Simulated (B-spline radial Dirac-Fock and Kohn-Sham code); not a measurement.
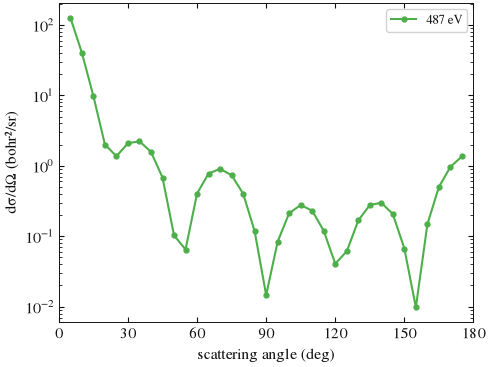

Differential cross section for elastic electron scattering against angle at 487 eV, computed at the marked angles. It refers to atomic Mc. Level of theory: Dirac partial waves in the static Dirac–Fock field with Furness–McCarthy exchange, no polarisation or absorption; calculated with a B-spline radial code.

### By what factor does the cross section at 487 eV drop from 5° to 175°?

From 127 to 1.4 bohr²/sr, a factor of 93.

### What does this calculation give for the integrated and first transport cross sections at 487 eV, and for the share scattered backwards?

17.9 and 3.63 bohr²; 6.5 % goes into the backward hemisphere.
